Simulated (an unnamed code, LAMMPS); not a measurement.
**Rapidly quenched Fe77P23 (at. %) (66 atoms): cheaper and dearer calculations compared**

One fixed geometry of rapidly quenched Fe77P23 (at. %) (66 atoms) is solved on a ladder of settings. A setting counts as converged where the r.m.s. difference of forces stays under 1 % of the r.m.s. force.

Program: the unnamed code. Level of theory: Kohn-Sham DFT, PBE, PAW (set soft_2), plane waves. Results are calculated unless marked as measured.

## (1) Set-up

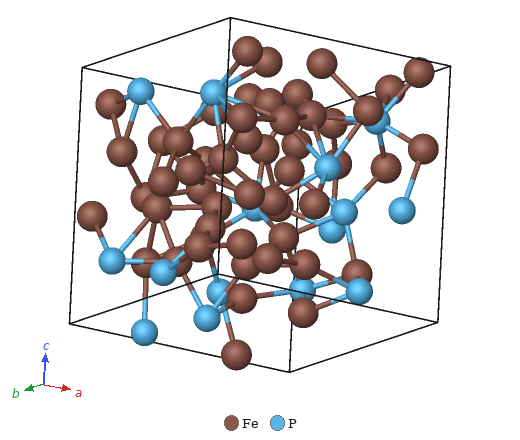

The starting structure, seen from a free direction (iron brown, phosphorus blue). Bonds to atoms that aren't drawn are left out. Some periodic images of atoms are drawn too.

The cell holds 66 atoms: 51 Fe and 15 P. Cell: a = 9.689 Å, b = 9.689 Å, c = 9.689 Å, α = 90.0°, β = 90.0°, γ = 90.0°. 66 atoms (51 Fe, 15 P) placed at random at 5.78 g/cm³, melted at 2200 K for 10 ps at fixed volume with the EAM Fe-P potential (Ackland et al., J. Phys.: Condens. Matter 16, S2629 (2004)). Quenched from 2200 K to 300 K at 100 K/ps and zero pressure, held 5 ps.

What the set-up can't give: The quench rate of 100 K/ps far exceeds what a furnace or splat quench reaches, so expect more defects and frozen-in strain than in a real sample. The starting topology of bonds comes from the classical model, and needn't be the one that DFT or experiment would give.

## (2) The classical run that made the cell

A classical potential makes the cell.

This step: classical MD, EAM Fe-P potential (Ackland et al., J. Phys.: Condens. Matter 16, S2629 (2004)) (LAMMPS 22 Jul 2025 - Update 4).

in.lmp reads:

```
# melt-quench of Fe51P15
units metal
atom_style atomic
boundary p p p
region box block 0 9.8358 0 9.8358 0 9.8358
create_box 2 box
mass 1 55.8450   # Fe
mass 2 30.9738   # P
create_atoms 1 random 51 316546 NULL overlap 1.75 maxtry 2000
create_atoms 2 random 15 316553 NULL overlap 1.75 maxtry 2000
pair_style eam/fs
pair_coeff * * FeP_mm.eam.fs Fe P
neigh_modify delay 0 every 1 check yes
thermo_style custom step time temp pe press density
thermo_modify norm yes
timestep 0.002
thermo 100
min_style cg
minimize 1e-4 1e-4 200 2000
reset_timestep 0
velocity all create 2200 316547 mom yes dist gaussian
fix lim all nve/limit 0.05
fix lan all langevin 2200 2200 0.2 316548 zero yes
thermo 500
run 1000 post no
unfix lim
unfix lan
thermo 833
fix md all nvt temp 2200 2200 0.2
run 5000 post no
unfix md
thermo 950
fix md all npt temp 2200 300 0.2 iso 0 0 2
run 9500 post no
unfix md
thermo 1250
fix md all npt temp 300 300 0.2 iso 0 0 2
run 2500 post no
unfix md
write_dump all custom glass.dump id type xs ys zs modify sort id
```

Started as:

```bash
> lmp -in in.lmp -log none -nocite
```

Numbers of over 12 decimals in the logs are rounded to 6 here.

What it wrote:

```text
LAMMPS (22 Jul 2025 - Update 4)
Created orthogonal box = (0 0 0) to (9.8358 9.8358 9.8358)
Created 51 atoms
Created 15 atoms
   Step          Time           Temp          PotEng         Press         Density
         0   0              0             -1.3264533      555104.36      5.7813374
        64   0.128          0             -3.3081633     -55330.045      5.7813374
Loop for 64 steps with 66 atoms
Minimization stats:
  Stopping criterion = energy tolerance
  Energy initial, next-to-last, final =
     -1.32645329771605  -3.30784029584486  -3.30816334718886
  Force two-norm initial, final = 93.048363 0.67083092
[... 14 lines left out ...]
[... 1 line left out ...]
Loop for 5000 steps with 66 atoms
   Step          Time           Temp          PotEng         Press         Density
[... 12 lines left out ...]
Loop for 9500 steps with 66 atoms
   Step          Time           Temp          PotEng         Press         Density
     15500   31             253.99023     -3.4075         788.97225      6.1132439
     16250   32.5           313.67539     -3.4157708     -5861.1585      6.0458875
     17500   35             279.15666     -3.413378      -7270.0306      6.0742535
     18000   36             334.86371     -3.4157489     -6838.4119      6.0474153
Loop for 2500 steps with 66 atoms
```

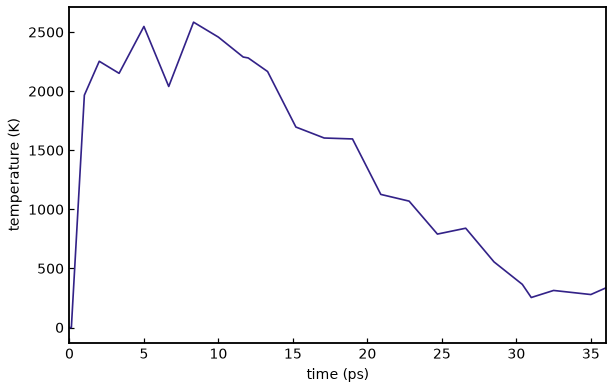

Temperature against time.

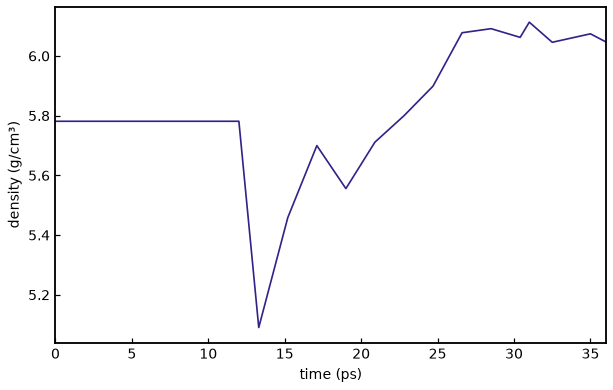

Density against time.

## (3) Plane-wave single point

The first run fixes the reference, at a cutoff of 420 eV.

input.yaml reads:

```yaml
crystal:
  lattice:
    - [9.68938, 0.0, 0.0]
    - [0.0, 9.68938, 0.0]
    - [0.0, 0.0, 9.68938]
  atoms:
    - { symbol: Fe, position: [0.23265, 0.16485, 0.38576], spin: 2.2 }
    - { symbol: Fe, position: [0.07897, 0.25713, 0.16959], spin: 2.2 }
    - { symbol: Fe, position: [0.12482, 0.03588, 0.14715], spin: 2.2 }
    - { symbol: Fe, position: [0.1755, 0.15314, 0.67222], spin: 2.2 }
    - { symbol: Fe, position: [0.11135, 0.86795, 0.66674], spin: 2.2 }
    - { symbol: Fe, position: [0.83192, 0.87637, 0.59108], spin: 2.2 }
    - { symbol: Fe, position: [0.94723, 0.07797, 0.68141], spin: 2.2 }
    - { symbol: Fe, position: [0.52715, 0.94616, 0.61424], spin: 2.2 }
    - { symbol: Fe, position: [0.60426, 0.33414, 0.79747], spin: 2.2 }
    - { symbol: Fe, position: [0.92522, 0.09969, 0.9801], spin: 2.2 }
    - { symbol: Fe, position: [0.07609, 0.52059, 0.47556], spin: 2.2 }
    - { symbol: Fe, position: [0.56755, 0.69094, 0.14668], spin: 2.2 }
    - { symbol: Fe, position: [0.46927, 0.07672, 0.37604], spin: 2.2 }
    - { symbol: Fe, position: [0.02026, 0.25276, 0.45601], spin: 2.2 }
    - { symbol: Fe, position: [0.9839, 0.38242, 0.67395], spin: 2.2 }
    - { symbol: Fe, position: [0.50648, 0.12994, 0.94163], spin: 2.2 }
    - { symbol: Fe, position: [0.90406, 0.88004, 0.84694], spin: 2.2 }
    - { symbol: Fe, position: [0.25726, 0.675, 0.2278], spin: 2.2 }
    - { symbol: Fe, position: [0.21286, 0.19697, 0.9471], spin: 2.2 }
    - { symbol: Fe, position: [0.93812, 0.65222, 0.73295], spin: 2.2 }
    - { symbol: Fe, position: [0.06833, 0.9845, 0.42978], spin: 2.2 }
    - { symbol: Fe, position: [0.28525, 0.92902, 0.2787], spin: 2.2 }
    - { symbol: Fe, position: [0.7098, 0.92674, 0.99892], spin: 2.2 }
    - { symbol: Fe, position: [0.6575, 0.54706, 0.63252], spin: 2.2 }
    - { symbol: Fe, position: [0.46393, 0.80546, 0.38536], spin: 2.2 }
    - { symbol: Fe, position: [0.40252, 0.73661, 0.65824], spin: 2.2 }
    - { symbol: Fe, position: [0.12897, 0.98752, 0.87873], spin: 2.2 }
    - { symbol: Fe, position: [0.29869, 0.97315, 0.54426], spin: 2.2 }
    - { symbol: Fe, position: [0.19228, 0.61051, 0.67116], spin: 2.2 }
    - { symbol: Fe, position: [0.21911, 0.40125, 0.29832], spin: 2.2 }
    - { symbol: Fe, position: [0.5692, 0.57173, 0.88431], spin: 2.2 }
    - { symbol: Fe, position: [0.44315, 0.48212, 0.21362], spin: 2.2 }
    - { symbol: Fe, position: [0.49622, 0.83094, 0.89261], spin: 2.2 }
    - { symbol: Fe, position: [0.4162, 0.47946, 0.69889], spin: 2.2 }
    - { symbol: Fe, position: [0.69859, 0.46625, 0.0715], spin: 2.2 }
    - { symbol: Fe, position: [0.21506, 0.76539, 0.44726], spin: 2.2 }
    - { symbol: Fe, position: [0.63032, 0.52097, 0.36256], spin: 2.2 }
    - { symbol: Fe, position: [0.44442, 0.32574, 0.43311], spin: 2.2 }
    - { symbol: Fe, position: [0.41229, 0.3619, 0.97477], spin: 2.2 }
    - { symbol: Fe, position: [0.67661, 0.05544, 0.77517], spin: 2.2 }
    - { symbol: Fe, position: [0.77624, 0.69793, 0.98308], spin: 2.2 }
    - { symbol: Fe, position: [0.34825, 0.56114, 0.43628], spin: 2.2 }
    - { symbol: Fe, position: [0.80756, 0.49796, 0.83684], spin: 2.2 }
    - { symbol: Fe, position: [0.35079, 0.1976, 0.16487], spin: 2.2 }
    - { symbol: Fe, position: [0.40772, 0.21535, 0.71933], spin: 2.2 }
    - { symbol: Fe, position: [0.36615, 0.97722, 0.77976], spin: 2.2 }
    - { symbol: Fe, position: [0.68832, 0.77375, 0.76623], spin: 2.2 }
    - { symbol: Fe, position: [0.90622, 0.42663, 0.2522], spin: 2.2 }
    - { symbol: Fe, position: [0.23509, 0.36084, 0.56385], spin: 2.2 }
    - { symbol: Fe, position: [0.57263, 0.27956, 0.19908], spin: 2.2 }
    - { symbol: Fe, position: [0.97853, 0.37217, 0.97496], spin: 2.2 }
    - { symbol: P, position: [0.06801, 0.83203, 0.22527] }
    - { symbol: P, position: [0.09197, 0.51336, 0.12337] }
    - { symbol: P, position: [0.09635, 0.73662, 0.8744] }
    - { symbol: P, position: [0.9827, 0.72922, 0.4994] }
    - { symbol: P, position: [0.1974, 0.39042, 0.81939] }
    - { symbol: P, position: [0.59143, 0.18354, 0.56124] }
    - { symbol: P, position: [0.85847, 0.06721, 0.42245] }
    - { symbol: P, position: [0.33028, 0.98628, 0.02595] }
    - { symbol: P, position: [0.37788, 0.6346, 0.02211] }
    - { symbol: P, position: [0.79995, 0.63354, 0.21284] }
    - { symbol: P, position: [0.83933, 0.24138, 0.8019] }
    - { symbol: P, position: [0.62506, 0.93065, 0.22834] }
    - { symbol: P, position: [0.83245, 0.42318, 0.48042] }
    - { symbol: P, position: [0.81036, 0.25955, 0.1358] }
    - { symbol: P, position: [0.64478, 0.74875, 0.52482] }
magnetization:
  spin_polarized: true
kpoints:
  mp_grid: { grid: [2, 2, 2] }
hamiltonian:
  xc: pbe
scf:
  occupations: { method: fermi_dirac, width: 0.1 }
  lower_state_search: "off"
output:
  forces: true
  stress: true
  populations: true
  dos:
    method: { smearing: { sigma: 0.15 } }
    de: 0.1
    projected: { site_lists: { Fe: [Fe], P: [P] } }
  eigenvalues: true
  write_density: true
  write_potential: true
  volumetric_format: npy
```

Started as:

```bash
> dft run input.yaml --threads 4 --pin off --max-ram 15872MiB --backend cpu --events-out ev --progress --plain --runs-dir out
```

What it wrote:

```text
Engine: dft, aarch64-unknown-linux-gnu
Pseudopotentials: kind: paw
Pseudopotential: Fe, paw, valence charge 16, recommended cutoff 420 eV (normal), Fe.paw
Pseudopotential: P, paw, valence charge 5, recommended cutoff 420 eV (normal), P.paw
[... 5 lines on functional and potentials left out ...]
Crystal: 66 atoms, lattice volume = 909.679 Å³
Basis set: ecut = 420 eV, 17845 PW (Γ), exchange–correlation on 144×144×144 points (8 copies of the dense FFT grid, shifted against one another)
Bands: 602, of which v1, the nominal top of the filled ones, is band 446 counted from 1 (445 counted from 0)
Symmetry: 1 space group operations
Space group: P1 (ITA 1), of the structure as read, at distance tolerance 9.7e-5 Å
Magnetic group: BNS 1.1 (UNI 1), of the structure as read, at distance tolerance 9.7e-5 Å
k-points: 8
[... 5 lines on functional and potentials left out ...]
Initial density: superposition of atomic densities (chi_scale 0.1, normalization cell)
Starting moments: Σ|m| = 112.2 μB on 51 of 66 sites
Initial wavefunctions: pseudopotential atomic-orbital guess
Functional: x = pbe(κ = 0.804, μ = 0.219515), c = pbe(β = 0.066725)
SCF iter   1: F=—  HF=-239849.140131 eV  |F-HF|=—  |Δ(HF+E_count)|=         —  Δρ=6.05e-2 (↑3.63e-2 ↓6.05e-2)  dr2=2.87e2  dr2_m=6.19e0  M=101.787 μB ∫|m|=106.402 μB  β_m=0.30  ethr=3.10e-3  ⟨swp⟩=5.5  Hψ=34173  notcnv=0  defer=281
preconditioner: auto → Kerker (q_TF=auto, 2.719 Å⁻¹)  [metal: Δε(μ)=0.003 eV  Ē_g=6.489 eV  σ=0.100 eV  W_gap=0.01  n_scr=304 (ndim 8)  ℏωp=27.1 eV  f_vac=0.005  D(μ)=70.71/eV (n_scr^D=798)]
spin=Collinear: Kerker preconditioning applied to the charge; magnetization (m = ρ↑ − ρ↓) channel mixes plain (no charge-response kernel on spin).
SCF iter   2: F=—  HF=-239847.408868 eV  |F-HF|=—  |Δ(HF+E_count)|=    1.73e0  Δρ=8.80e-2 (↑7.04e-2 ↓8.80e-2)  dr2=2.46e2  dr2_m=6.63e0  M=93.604 μB ∫|m|=98.793 μB  β_m=0.30  ethr=3.10e-3  ⟨swp⟩=2.9  Hψ=16572  notcnv=0  defer=1064
SCF iter   3: F=—  HF=-239844.021770 eV  |F-HF|=—  |Δ(HF+E_count)|=    3.39e0  Δρ=7.24e-2 (↑4.12e-2 ↓7.24e-2)  dr2=2.66e2  dr2_m=4.26e0  M=100.832 μB ∫|m|=107.014 μB  β_m=0.30  ethr=3.10e-3  ⟨swp⟩=3.6  Hψ=19963  notcnv=0  defer=1051
SCF iter   4: F=—  HF=-239834.114641 eV  |F-HF|=—  |Δ(HF+E_count)|=    9.91e0  Δρ=3.87e-2 (↑2.56e-2 ↓3.87e-2)  dr2=5.06e1  dr2_m=2.33e0  M=102.054 μB ∫|m|=108.676 μB  β_m=0.30  ethr=3.10e-3  ⟨swp⟩=2.6  Hψ=19002  notcnv=0  defer=1012
SCF iter   5: F=—  HF=-239834.072307 eV  |F-HF|=—  |Δ(HF+E_count)|=   4.23e-2  Δρ=4.55e-2 (↑3.44e-2 ↓4.55e-2)  dr2=6.90e1  dr2_m=1.66e0  M=101.504 μB ∫|m|=108.386 μB  β_m=0.30  ethr=3.10e-3  ⟨swp⟩=2.8  Hψ=14672  notcnv=0  defer=1006
SCF iter   6: F=—  HF=-239832.146846 eV  |F-HF|=—  |Δ(HF+E_count)|=    1.93e0  Δρ=1.77e-2 (↑1.77e-2 ↓1.58e-2)  dr2=6.60e0  dr2_m=1.36e0  M=103.689 μB ∫|m|=111.007 μB  β_m=0.30  ethr=3.10e-3  ⟨swp⟩=2.2  Hψ=13663  notcnv=0  defer=1006
SCF iter   7: F=—  HF=-239832.221715 eV  |F-HF|=—  |Δ(HF+E_count)|=   7.49e-2  Δρ=1.65e-2 (↑1.29e-2 ↓1.65e-2)  dr2=3.35e0  dr2_m=1.28e0  M=104.457 μB ∫|m|=112.119 μB  β_m=0.30  ethr=7.41e-4  ⟨swp⟩=2.2  Hψ=10966  notcnv=0  defer=998
SCF iter   8: F=—  HF=-239832.145056 eV  |F-HF|=—  |Δ(HF+E_count)|=   7.67e-2  Δρ=1.25e-2 (↑1.25e-2 ↓1.23e-2)  dr2=2.70e0  dr2_m=8.15e-1  M=104.889 μB ∫|m|=112.947 μB  β_m=0.30  ethr=3.76e-4  ⟨swp⟩=2.0  Hψ=14004  notcnv=0  defer=998
SCF iter   9: F=—  HF=-239832.189238 eV  |F-HF|=—  |Δ(HF+E_count)|=   4.42e-2  Δρ=1.00e-2 (↑9.34e-3 ↓1.00e-2)  dr2=4.74e-1  dr2_m=7.07e-1  M=105.532 μB ∫|m|=113.830 μB  β_m=0.30  ethr=3.03e-4  ⟨swp⟩=2.0  Hψ=9571  notcnv=0  defer=998
SCF iter  10: F=—  HF=-239832.263313 eV  |F-HF|=—  |Δ(HF+E_count)|=   7.41e-2  Δρ=8.34e-3 (↑8.34e-3 ↓8.01e-3)  dr2=2.64e-1  dr2_m=5.19e-1  M=105.958 μB ∫|m|=114.449 μB  β_m=0.30  ethr=5.32e-5  ⟨swp⟩=1.0  Hψ=8634  notcnv=0  defer=998
[...]
spin-set hold released at iteration 13 (site moments contracting): the magnetisation degrees of freedom join the quasi-Newton model from the next iteration; the mixer history was flushed
[...]
SCF iter  38: F=—  HF=-239832.513470 eV  |F-HF|=—  |Δ(HF+E_count)|=   2.95e-6  Δρ=3.76e-5 (↑2.25e-5 ↓3.76e-5)  dr2=3.60e-5  dr2_m=1.76e-6  M=109.363 μB ∫|m|=118.759 μB  β_m=0.42  ethr=5.63e-9  ⟨swp⟩=1.5  Hψ=11805  notcnv=0  defer=992
SCF iter  39: F=—  HF=-239832.513470 eV  |F-HF|=—  |Δ(HF+E_count)|=   2.86e-7  Δρ=3.53e-5 (↑2.34e-5 ↓3.53e-5)  dr2=3.31e-5  dr2_m=1.11e-6  M=109.362 μB ∫|m|=118.758 μB  β_m=0.39  ethr=4.04e-9  ⟨swp⟩=1.0  Hψ=8640  notcnv=0  defer=992
SCF iter  40: F=—  HF=-239832.513470 eV  |F-HF|=—  |Δ(HF+E_count)|=   5.22e-8  Δρ=3.57e-5 (↑1.76e-5 ↓3.57e-5)  dr2=2.91e-5  dr2_m=1.23e-6  M=109.363 μB ∫|m|=118.759 μB  β_m=0.31  ethr=3.71e-9  ⟨swp⟩=1.9  Hψ=9198  notcnv=0  defer=992
SCF iter  41: F=—  HF=-239832.513469 eV  |F-HF|=—  |Δ(HF+E_count)|=   8.20e-7  Δρ=1.26e-5 (↑5.97e-6 ↓1.26e-5)  dr2=2.79e-6  dr2_m=3.64e-7  M=109.362 μB ∫|m|=118.758 μB  β_m=0.31  ethr=3.27e-9  ⟨swp⟩=1.0  Hψ=8640  notcnv=0  defer=992
SCF iter  42: F=—  HF=-239832.513469 eV  |F-HF|=—  |Δ(HF+E_count)|=   2.02e-8  Δρ=9.17e-6 (↑6.75e-6 ↓9.17e-6)  dr2=2.17e-6  dr2_m=1.90e-7  M=109.361 μB ∫|m|=118.758 μB  β_m=0.31  ethr=3.14e-10  ⟨swp⟩=1.4  Hψ=8797  notcnv=0  defer=992
SCF iter  43: F=—  HF=-239832.513469 eV  |F-HF|=—  |Δ(HF+E_count)|=   1.23e-8  Δρ=5.78e-6 (↑4.06e-6 ↓5.78e-6)  dr2=7.82e-7  dr2_m=1.03e-7  M=109.361 μB ∫|m|=118.758 μB  β_m=0.39  ethr=2.44e-10  ⟨swp⟩=1.0  Hψ=8640  notcnv=0  defer=992
SCF iter  44: F=—  HF=-239832.513469 eV  |F-HF|=—  |Δ(HF+E_count)|=   5.63e-8  Δρ=8.05e-6 (↑4.96e-6 ↓8.05e-6)  dr2=1.67e-6  dr2_m=9.56e-8  M=109.361 μB ∫|m|=118.758 μB  β_m=0.37  ethr=8.78e-11  ⟨swp⟩=2.0  Hψ=12680  notcnv=0  defer=992
SCF iter  45: F=—  HF=-239832.513469 eV  |F-HF|=—  |Δ(HF+E_count)|=   6.93e-9  Δρ=5.54e-6 (↑4.29e-6 ↓5.54e-6)  dr2=9.67e-7  dr2_m=3.49e-8  M=109.361 μB ∫|m|=118.758 μB  β_m=0.32  ethr=8.78e-11  ⟨swp⟩=2.0  Hψ=13809  notcnv=0  defer=992
SCF iter  46: F=—  HF=-239832.513469 eV  |F-HF|=—  |Δ(HF+E_count)|=   9.63e-9  Δρ=4.66e-6 (↑2.21e-6 ↓4.66e-6)  dr2=5.01e-7  dr2_m=2.77e-8  M=109.361 μB ∫|m|=118.758 μB  β_m=0.26  ethr=8.78e-11  ⟨swp⟩=1.0  Hψ=8640  notcnv=0  defer=992
SCF iter  47: F=-239832.513469 eV  HF=-239832.513469 eV  |F-HF|=6.42e-8  |Δ(HF+E_count)|=   1.48e-8  Δρ=1.86e-6 (↑1.57e-6 ↓1.86e-6)  dr2=8.16e-8  dr2_m=1.11e-8  M=109.361 μB ∫|m|=118.758 μB  ethr=1.12e-11  ⟨swp⟩=13.9  Hψ=64357  notcnv=0
SCF 1 converged in 47 iterations: F = -239832.513469 eV  dr2 = 8.16e-8
  greatest PAW one-centre occupation: 1.002 electrons in one spin orbital (limit 2), on the Fe atom at site 49 (counted from 0), in its partial waves of l = 1
SCF converged after 47 iterations
Magnetization: 109.3612 μB (500.1806 up, 390.8194 down)
Absolute magnetization: 118.7707 μB (∫|ρ↑−ρ↓|, with the PAW one-centre terms)
Spin contamination: 2.9669 ħ² per cell (⟨S²⟩ above its minimum at these occupations)
Per-site moments (μB) at R_I (Å): [(2.326752, 0.960686), (2.101001, 0.907539), (1.670196, 0.901601), (2.289558, 0.961263), (2.009038, 0.975328), [...]
Free energy (F): -239832.513469 eV
Harris-Foulkes:  -239832.513469 eV  (|F-HF|=6.42e-8)
Internal energy: -239830.258519 eV  (E = F + TS)
E sigma→0 (E₀):  -239831.385994 eV
Entropy (-TS):   -2.254950 eV (-34.166 meV/atom)
Fermi energy:    13.982399 eV
--- Per-component energies (eV) ---
  E_band       = -14023.507051
  E_kinetic    = 18882.397452
  E_local      = -163622.984656  (includes V_loc(G=0)·N_el)
  E_nonlocal   = 11704.636126
  E_hartree    = 71516.431073
  E_xc         = -6897.806723
  E_vxc        = -8604.571326  (∫ρ·V_xc dr)
  E_paw        = -78256.912759  (= ΣΔE_a)
  E_vpaw       = -15415.940983  (= ΣTr[D̂ρ^β])
  E_aug_tail   = 0.043793  (compensation charges beyond the density's cutoff)
  E_ewald      = -93156.062825
  E_smearing   = -2.254950  (= −TS)
  E_closure    = -0.000000  (closes the sum)
  Σ components = -239832.513469   (vs F -239832.513469, Δ=0.00e0)
--- Forces (eV/Å), atoms counted from 1 ---
  atom   1  Fe     0.15624067    -0.04775016     0.62450448
  atom   2  Fe    -0.61103749     0.37154785    -0.02724369
  atom   3  Fe    -0.39186391    -0.26136836    -0.96758725
  atom   4  Fe    -0.57514429    -0.50118665     0.18328846
  atom   5  Fe    -0.01201999    -0.45311996    -0.09981405
  atom   6  Fe     0.49242079     0.26991375    -0.80669553
  atom   7  Fe    -0.41546240     0.09424091    -0.42979782
  atom   8  Fe     1.48274493     0.27924367    -0.92883519
  atom   9  Fe     1.16724866    -0.48333272    -0.16784543
  atom  10  Fe     0.04432100     0.75006252    -0.09815238
  atom  11  Fe    -1.21438412     0.33943195    -0.71473068
  atom  12  Fe     0.49375526     1.05716229     0.62517363
  atom  13  Fe     0.92271338    -0.26516483    -0.18242933
  atom  14  Fe    -1.33792546    -0.03091272    -0.38632029
[...]
atom  65  P      0.59309027    -0.11131009    -0.68369297
  atom  66  P     -0.22397397     0.17018742    -0.00997521
  max |Σ_I F_I| component: 9.81e-5 eV/Å
--- Stress (GPa, compression-positive) ---
       -6.307753       0.422628       0.752407
        0.422628      -5.828206      -0.551578
        0.752407      -0.551578      -8.269314
  P = ⅓ Tr σ = -6.8018 GPa (-68.018 kbar)
--- Band table (eV; the first three rows and the last of 16) ---
  k-point 0 ↑: bands = ["-74.5254", "-74.4843", "-74.4482", "-74.4379", [... 586 levels ...], "21.7680", "21.8410", "21.9505", "22.0630", "22.0914", "22.1064", "22.1759", "22.2433", "22.2747", "22.3946", "22.4246", "22.5017"]
[...]
--- Löwdin populations: 66 sites ---
  site symbol       q [e]    m [muB]
     0     Fe     15.7529     2.4051
     1     Fe     15.6812     2.1983
     2     Fe     15.7382     1.7463
[...]
65      P      5.2917    -0.1828
  spilling = 0.012283 (of n_electrons = 891.000000)
```

Wall time 24 min (4 threads of Arm Neoverse V1, shared host); peak memory 11 GiB.

Read from the output:

- free energy: -239832.5135 eV
- free energy per atom: -3633.8260 eV/atom
- SCF cycles: 47
- pressure: -6.802 GPa
- r.m.s. force component: 0.5922 eV/Å
- longest force: 1.869 eV/Å
- Fermi energy: 13.98 eV
- levels partly filled by over 2 per cent: 429
- total moment: 109.4 μB
- absolute moment: 118.8 μB
- spilling of the projection: 0.01228

The r.m.s. force component of 0.59 eV/Å and the pressure of -6.8 GPa set the scale for the differences below.

[end of part 1 of 3]

[Logs are printed without paths, hosts, clocks, repeated set-up lines and the standing remarks that a program may print on its own settings, such as how far it seeks lower states.]

[Hosts, paths, dates, database ids (printed as entryN), source tags and the programs' standing remarks are cut or masked in the printed files.]
